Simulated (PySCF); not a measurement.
## Electronic structure of C4H6CdCl2N2 (SMILES CC#[N]->[Cd]([Cl])([Cl])<-[N]#CC) in real space

Input file:

```
{"job": {"kind": "uv", "xc": "B3LYP", "basis": "def2-SVPD", "ip": true, "nstates": 10}, "charge": 0, "multiplicity": 1}
Cd     1.053641     0.042938     0.953972
Cl     0.399488     1.636135     2.553359
Cl     2.660282    -1.462646     0.127446
N      0.127751     1.411781    -0.891500
C     -0.271158     2.464514    -0.623004
C     -0.727815     3.762042    -0.180381
H     -0.533249     3.803566     0.903983
H     -1.804351     3.878535    -0.365700
H     -0.175007     4.562573    -0.691456
N     -0.795022    -1.602915     0.655122
C     -0.478059    -2.594933     0.149280
C      0.020865    -3.779347    -0.511694
H      1.077968    -3.575386    -0.750361
H     -0.542400    -3.969856    -1.435689
H     -0.045704    -4.653108     0.150614
```

Launched as:

```sh
OMP_NUM_THREADS=1 python probes_run.py task.json out
```

Geometry: PBE0-D3(BJ)/def2-SVP; core potentials replace the inner electrons of Cd.

All numbers below come from B3LYP/def2-SVPD, SCF density, gas phase, scalar-relativistic core potentials on the heavy atoms in PySCF 2.14.0.

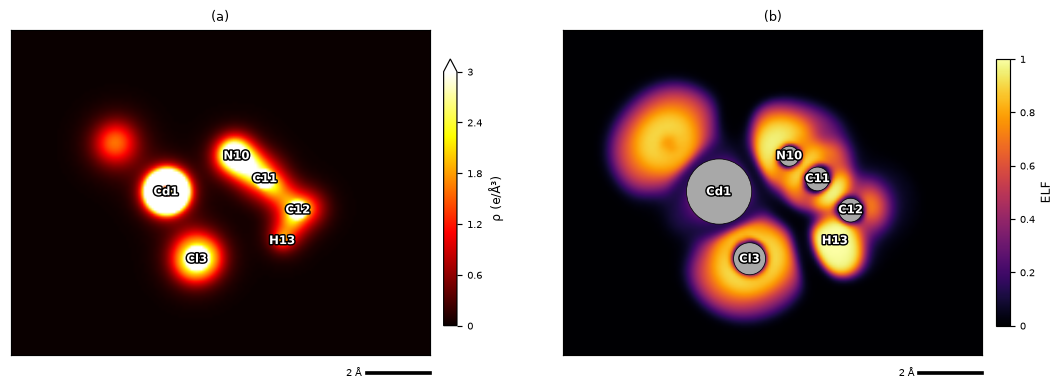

Figure 1. (a) electron density; (b) electron localisation function on the plane of atoms Cd1, N10 and C11. Grey discs cover the atomic cores in the ELF map.

**What does the map show?**

- The section cuts through Cd, Cl, N, C and H sites.
- C–N (1.16 Å): the density is about 3.5 e/Å³ at the midpoint; the ELF peaks at about 0.85 between the atoms: a multiple bond.
- C–C (1.45 Å): ρ is about 1.8 e/Å³ halfway; the ELF peaks at about 0.95 between the atoms: a covalent bond.
- Cd–Cl (2.35 Å): the density is about 0.5 e/Å³ at the midpoint; the ELF peaks at about 0.85 in the valence shell of Cl, 0.8 Å from its nucleus, and is about 0.25 at the midpoint.
- Cd–N (2.49 Å): ρ is about 0.24 e/Å³ halfway; the ELF peaks at about 0.85 in the valence shell of N, 0.7 Å from its nucleus, and drops to about 0.10 between the two atoms.
- C–H (1.10 Å): ρ at the midpoint is about 2 e/Å³; the ELF climbs to about 1 towards the hydrogen, as it does in any bond to H (a covalent bond by its length).
- The ELF also peaks beside Cl3, away from the bonds: lone-pair regions.

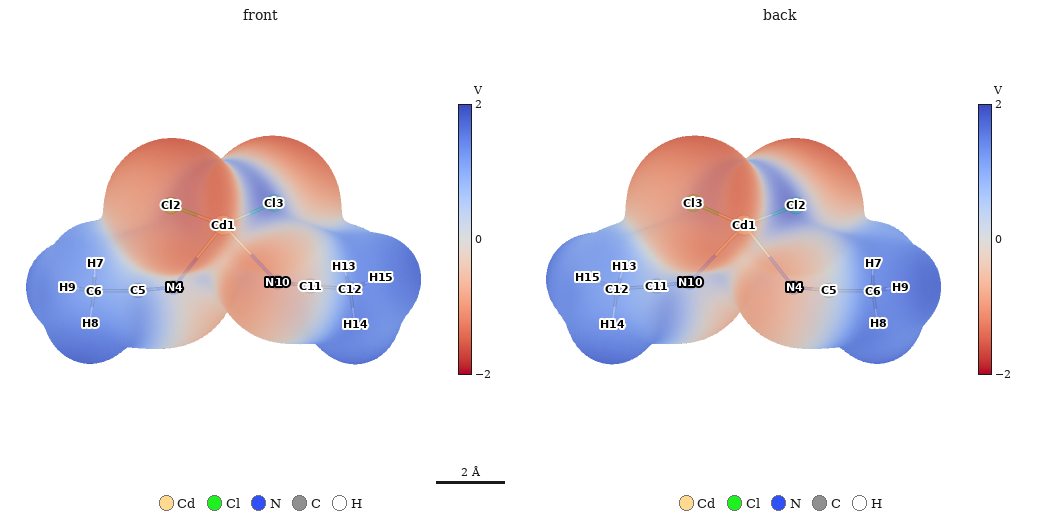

Figure 2. The molecular electrostatic potential painted on the density surface at 0.002 e/bohr³, seen from the front and from behind; the colour scale runs from red (negative) to blue (positive).

**Describe the electrostatic potential map.**

The most negative region (about −1.4 V, or −32 kcal/mol for a unit charge) lies over Cl2 and Cl3, the most positive (about +1.7 V, or +39 kcal/mol for a unit charge) over H8, H9, H14 and H15.

**What dipole moment does the calculation give?**

Its dipole moment is 5.21 D.

The TDDFT B3LYP/def2-SVPD run behind this (15 atoms in its input) needed 6.5 min on one thread of Arm Neoverse V2, with a peak memory of 1.4 GiB. The host was shared, so the time is rough.
